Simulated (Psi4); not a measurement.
**SiH: molecular dynamics (part 1 of 2)**

System: SiH, multiplicity 2.
Method: PBE/6-31+G*, UKS (Psi4 1.11).

The geometry comes from this level: PBE0-D4/def2-TZVP (4 decimals).

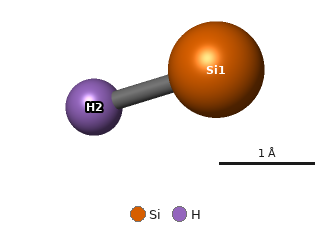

Figure 1. The starting structure (ball-and-stick view, seen at a tilt; atoms are numbered from 1 in the order of the input). Bond lengths as drawn: H–Si 1.53 Å.

**Input file (run.py)**
```python
import numpy as np
from ase.calculators.psi4 import Psi4
from ase.io import read
from ase import units
from ase.md.velocitydistribution import MaxwellBoltzmannDistribution, Stationary
from ase.md.verlet import VelocityVerlet

mol = read('hsi.sdf')
calc = Psi4(atoms=mol, method='pbe', basis='6-31+G*', memory='1600MB', num_threads=1, charge=0, multiplicity=2, label='psi4-calc', reference='uks')
mol.calc = calc

MaxwellBoltzmannDistribution(mol, temperature_K=300.0, rng=np.random.default_rng(451))
Stationary(mol)
dyn = VelocityVerlet(mol, 0.5 * units.fs)
def show():
    ep, ek = mol.get_potential_energy(), mol.get_kinetic_energy()
    print(f'step {dyn.nsteps:3d}  Epot {ep:14.6f}  Ekin {ek:9.6f}  Etot {ep + ek:14.6f} eV  T {mol.get_temperature():7.1f} K')
dyn.attach(show)
dyn.run(40)
```

**File hsi.sdf**
```

     RDKit          3D

  2  1  0  0  0  0  0  0  0  0999 V2000
    0.0000    0.0000   -0.0076 Si  0  0  0  0  0  1  0  0  0  0  0  0
    0.0000    0.0000    1.5241 H   0  0  0  0  0  0  0  0  0  0  0  0
  2  1  1  0
M  RAD  1   1   2
M  END
$$$$
```

Run on 1 thread of Intel Xeon (Granite Rapids), 12 GiB of memory available, shared host.

Launch command:
```bash
python run.py
```

**The program's output**
```
gradient() will perform analytic gradient computation.

   => Loading Basis Set <=

    Name: 6-31+G*
    Role: ORBITAL
    Keyword: BASIS

         ---------------------------------------------------------
                                   SCF
                              UKS Reference
                        1 Threads,   1525 MiB Core
         ---------------------------------------------------------

  ==> Geometry <==

    Molecular point group: c1
    Full point group: C_inf_v

    Geometry (in Angstrom), charge = 0, multiplicity = 2:

       Center              X                  Y                   Z               Mass
    ------------   -----------------  -----------------  -----------------  -----------------
         SI          -0.003075268014     0.007015998129    -0.051579287845    27.976926534650
         H            0.085368535746    -0.194762044930     1.431825863229     1.007825032230

  Running in c1 symmetry.

  Rotational constants: A = ************  B =      7.70524  C =      7.70524 [cm^-1]
  Rotational constants: A = ************  B = 230997.28050  C = 230997.28050 [MHz]
  Nuclear repulsion =    4.940054985748077

  Charge       = 0
  Multiplicity = 2
  Electrons    = 15
  Nalpha       = 8
  Nbeta        = 7

  ==> Algorithm <==

  SCF Algorithm Type is DF.
  DIIS enabled.
  MOM disabled.
  Fractional occupation disabled.
  Guess Type is SAD.
  Energy threshold   = 1.00e-08
  Density threshold  = 1.00e-08
  Integral threshold = 1.00e-12

  ==> Primary Basis <==

  Basis Set: 6-31+G*
    Blend: 6-31+G*
    Number of shells: 12
    Number of basis functions: 25
    Number of Cartesian functions: 25
    Spherical Harmonics?: false
    Max angular momentum: 2

  ==> DFT Potential <==

   => LibXC <=

    Version 7.1.2

   => Composite Functional: PBE <=

    PBE GGA Exchange-Correlation Functional

    Deriv               =              1
    GGA                 =           TRUE
    Meta                =          FALSE

    Exchange Hybrid     =          FALSE
    MP2 Hybrid          =          FALSE

   => Exchange Functionals <=

    1.0000     XC_GGA_X_PBE

   => Correlation Functionals <=

    1.0000     XC_GGA_C_PBE

   => LibXC Density Thresholds  <==

    XC_GGA_C_PBE:  1.00E-12
    XC_GGA_X_PBE:  1.00E-15

   => Molecular Quadrature <=

    Radial Scheme          =       TREUTLER
    Pruning Scheme         =           NONE
    Nuclear Scheme         =       TREUTLER

    Blocking Scheme        =         OCTREE
    BS radius alpha        =              1
    Pruning alpha          =              1
    Radial Points          =             75
    Spherical Points       =            302
    Total Points           =          44116
    Total Blocks           =            380
    Max Points             =            256
    Max Functions          =             25
    Weights Tolerance      =       1.00E-15

   => Loading Basis Set <=

    Name: (6-31+G* AUX)
    Role: JKFIT
    Keyword: DF_BASIS_SCF

  ==> Integral Setup <==

  DFHelper Memory: AOs need 0.001 GiB; user supplied 1.087 GiB.
  SCF_SUBTYPE=INCORE selected. In-core MEM_DF algorithm will be used.
  Using in-core AOs.

  ==> MemDFJK: Density-Fitted J/K Matrices <==

    J tasked:                   Yes
    K tasked:                    No
    wK tasked:                   No
    Memory [MiB]:              1113
    Algorithm:                 Core
    Schwarz Cutoff:           1E-12
    Mask sparsity (%):       0.0000
    Fitting Condition:        1E-10

   => Auxiliary Basis Set <=

  Basis Set: (6-31+G* AUX)
    Blend: HEAVY-AUG-CC-PVDZ-JKFIT
    Number of shells: 49
    Number of basis functions: 175
    Number of Cartesian functions: 175
    Spherical Harmonics?: false
    Max angular momentum: 3

  Cached 100.0% of DFT collocation blocks in 0.030 [GiB].

  Minimum eigenvalue in the overlap matrix is 8.9792855109E-03.
  Reciprocal condition number of the overlap matrix is 1.9877936688E-03.
    Using symmetric orthogonalization.

  ==> Pre-Iterations <==

  SCF Guess: Superposition of Atomic Densities via on-the-fly atomic UHF (no occupation information).

   -------------------------
    Irrep   Nso     Nmo
   -------------------------
     A         25      25
   -------------------------
    Total      25      25
   -------------------------

  ==> Iterations <==

                           Total Energy        Delta E     RMS |[F,P]|

   @DF-UKS iter SAD:  -289.50216302849014   -2.89502e+02   0.00000e+00
   @DF-UKS iter   1:  -289.78868853858734   -2.86526e-01   6.50357e-03 ADIIS/DIIS
   @DF-UKS iter   2:  -289.80551041399423   -1.68219e-02   3.67144e-03 ADIIS/DIIS
   @DF-UKS iter   3:  -289.81302152547005   -7.51111e-03   2.90312e-04 ADIIS/DIIS
   @DF-UKS iter   4:  -289.81306733487372   -4.58094e-05   4.53983e-05 DIIS
   @DF-UKS iter   5:  -289.81306845805636   -1.12318e-06   1.82649e-05 DIIS
   @DF-UKS iter   6:  -289.81306869392080   -2.35864e-07   3.59985e-06 DIIS
   @DF-UKS iter   7:  -289.81306870350176   -9.58096e-09   1.88103e-07 DIIS
   @DF-UKS iter   8:  -289.81306870354297   -4.12115e-11   3.61282e-08 DIIS
   @DF-UKS iter   9:  -289.81306870354484   -1.87583e-12   6.95286e-09 DIIS
  Energy and wave function converged.

  ==> Post-Iterations <==

   Electrons on quadrature grid:
      Nalpha   =    8.0000002275 ; deviation = 2.275e-07
      Nbeta    =    7.0000001182 ; deviation = 1.182e-07
      Ntotal   =   15.0000003456 ; deviation = 3.456e-07

   @Spin Contamination Metric:   2.843476096E-03
   @S^2 Expected:                7.500000000E-01
   @S^2 Observed:                7.528434761E-01
   @S   Expected:                5.000000000E-01
   @S   Observed:                5.000000000E-01

    Orbital Energies [Eh]
    ---------------------

    Alpha Occupied:

       1A    -65.460095     2A     -5.088500     3A     -3.506663
       4A     -3.499491     5A     -3.494331     6A     -0.449226
       7A     -0.249155     8A     -0.165081

    Alpha Virtual:

       9A     -0.155723    10A     -0.004269    11A      0.030958
      12A      0.038421    13A      0.043562    14A      0.052629
      15A      0.295619    16A      0.331531    17A      0.336498
      18A      0.336826    19A      0.510434    20A      0.517418
      21A      0.518227    22A      0.522701    23A      0.632369
      24A      0.991950    25A      2.832381

    Beta Occupied:

       1A    -65.457643     2A     -5.085624     3A     -3.505153
       4A     -3.492759     5A     -3.491469     6A     -0.427845
       7A     -0.237407

    Beta Virtual:

       8A     -0.140816     9A     -0.105260    10A      0.009445
      11A      0.039346    12A      0.054330    13A      0.065076
      14A      0.066227    15A      0.311024    16A      0.345789
      17A      0.346314    18A      0.368589    19A      0.527361
      20A      0.559918    21A      0.561008    22A      0.561973
      23A      0.648508    24A      0.997790    25A      2.849623

    Final Occupation by Irrep:
              A
    DOCC [     7 ]
    SOCC [     1 ]
    NA   [     8 ]
    NB   [     7 ]

  @DF-UKS Final Energy:  -289.81306870354484

   => Energetics <=

    Nuclear Repulsion Energy =              4.9400549857480769
    One-Electron Energy =                -410.9925432195888675
    Two-Electron Energy =                 137.2551972802914406
    DFT Exchange-Correlation Energy =     -21.0157777499955181
    Empirical Dispersion Energy =           0.0000000000000000
    VV10 Nonlocal Energy =                  0.0000000000000000
    Total Energy =                       -289.8130687035448432

  UHF NO Occupations:
  HONO-2 :    6  A 1.9999160
  HONO-1 :    7  A 1.9986618
  HONO-0 :    8  A 1.0000000
  LUNO+0 :    9  A 0.0013382
  LUNO+1 :   10  A 0.0000840
  LUNO+2 :   11  A 0.0000003
  LUNO+3 :   12  A 0.0000000

Computation Completed

Properties will be evaluated at   0.000000,   0.000000,   0.000000 [a0]

Properties computed using the SCF density matrix

 Multipole Moments:

 ------------------------------------------------------------------------------------
     Multipole            Electronic (a.u.)      Nuclear  (a.u.)        Total (a.u.)
 ------------------------------------------------------------------------------------

 L = 1.  Multiply by 2.5417464519 to convert [e a0] to [Debye]
 Dipole X            :         -0.0701248            0.0799634            0.0098386
 Dipole Y            :          0.1599845           -0.1824305           -0.0224460
 Dipole Z            :         -1.1761532            1.3411686            0.1650154
 Magnitude           :                                                    0.1668254

 ------------------------------------------------------------------------------------

	total time  =          1 seconds =       0.02 minutes

         ------------------------------------------------------------
                                   SCF GRAD
         ------------------------------------------------------------

  ==> Geometry <==

    Molecular point group: c1
    Full point group: C_inf_v

    Geometry (in Angstrom), charge = 0, multiplicity = 2:

       Center              X                  Y                   Z               Mass
    ------------   -----------------  -----------------  -----------------  -----------------
         SI          -0.003075268014     0.007015998129    -0.051579287845    27.976926534650
         H            0.085368535746    -0.194762044930     1.431825863229     1.007825032230

  Nuclear repulsion =    4.940054985748077

  ==> Basis Set <==

  Basis Set: 6-31+G*
    Blend: 6-31+G*
    Number of shells: 12
    Number of basis functions: 25
    Number of Cartesian functions: 25
    Spherical Harmonics?: false
    Max angular momentum: 2

  ==> DFJKGrad: Density-Fitted SCF Gradients <==

    Gradient:                    1
    J tasked:                  Yes
    K tasked:                   No
    wK tasked:                  No
    Integrals threads:           1
    Memory [MiB]:             1144
    Schwarz Cutoff:          1E-12
    Fitting Condition:       1E-10

   => Auxiliary Basis Set <=

  Basis Set: (6-31+G* AUX)
    Blend: HEAVY-AUG-CC-PVDZ-JKFIT
    Number of shells: 49
    Number of basis functions: 175
    Number of Cartesian functions: 175
    Spherical Harmonics?: false
    Max angular momentum: 3

  ==> DFT Potential <==

   => LibXC <=

    Version 7.1.2

   => Composite Functional: PBE <=

    PBE GGA Exchange-Correlation Functional

    Deriv               =              1
    GGA                 =           TRUE
    Meta                =          FALSE

    Exchange Hybrid     =          FALSE
    MP2 Hybrid          =          FALSE

   => Exchange Functionals <=

    1.0000     XC_GGA_X_PBE

   => Correlation Functionals <=

    1.0000     XC_GGA_C_PBE

   => LibXC Density Thresholds  <==

    XC_GGA_C_PBE:  1.00E-12
    XC_GGA_X_PBE:  1.00E-15

   => Molecular Quadrature <=

    Radial Scheme          =       TREUTLER
    Pruning Scheme         =           NONE
    Nuclear Scheme         =       TREUTLER

    Blocking Scheme        =         OCTREE
    BS radius alpha        =              1
    Pruning alpha          =              1
    Radial Points          =             75
    Spherical Points       =            302
    Total Points           =          44116
    Total Blocks           =            380
    Max Points             =            256
    Max Functions          =             25
    Weights Tolerance      =       1.00E-15

  -Total Gradient:
     Atom            X                  Y                   Z
    ------   -----------------  -----------------  -----------------
       1        0.000953735348    -0.002175877232     0.015996325985
       2       -0.000953653097     0.002175689584    -0.015994946457

	total time  =          0 seconds =       0.00 minutes
```

**Standard output**
```
step   0  Epot   -7886.233389  Ekin  0.024942  Etot   -7886.208448 eV  T    96.5 K
step   1  Epot   -7886.229920  Ekin  0.021502  Etot   -7886.208418 eV  T    83.2 K
step   2  Epot   -7886.225816  Ekin  0.017437  Etot   -7886.208379 eV  T    67.4 K
step   3  Epot   -7886.221699  Ekin  0.013361  Etot   -7886.208338 eV  T    51.7 K
step   4  Epot   -7886.218222  Ekin  0.009920  Etot   -7886.208302 eV  T    38.4 K
step   5  Epot   -7886.215960  Ekin  0.007683  Etot   -7886.208277 eV  T    29.7 K
step   6  Epot   -7886.215298  Ekin  0.007028  Etot   -7886.208270 eV  T    27.2 K
step   7  Epot   -7886.216348  Ekin  0.008067  Etot   -7886.208281 eV  T    31.2 K
step   8  Epot   -7886.218932  Ekin  0.010623  Etot   -7886.208309 eV  T    41.1 K
step   9  Epot   -7886.222612  Ekin  0.014264  Etot   -7886.208347 eV  T    55.2 K
step  10  Epot   -7886.226784  Ekin  0.018396  Etot   -7886.208388 eV  T    71.2 K
step  11  Epot   -7886.230793  Ekin  0.022368  Etot   -7886.208426 eV  T    86.5 K
step  12  Epot   -7886.234043  Ekin  0.025590  Etot   -7886.208453 eV  T    99.0 K
step  13  Epot   -7886.236087  Ekin  0.027620  Etot   -7886.208467 eV  T   106.8 K
step  14  Epot   -7886.236686  Ekin  0.028219  Etot   -7886.208467 eV  T   109.2 K
step  15  Epot   -7886.235816  Ekin  0.027361  Etot   -7886.208455 eV  T   105.8 K
step  16  Epot   -7886.233646  Ekin  0.025212  Etot   -7886.208434 eV  T    97.5 K
step  17  Epot   -7886.230496  Ekin  0.022089  Etot   -7886.208407 eV  T    85.4 K
step  18  Epot   -7886.226783  Ekin  0.018406  Etot   -7886.208378 eV  T    71.2 K
step  19  Epot   -7886.222961  Ekin  0.014611  Etot   -7886.208350 eV  T    56.5 K
```

Timing: the Psi4 run behind this (2 atoms in its input) took 35 s on one thread of Intel Xeon 6975P-C (Granite Rapids). The machine was shared with other jobs, which can slow a run.
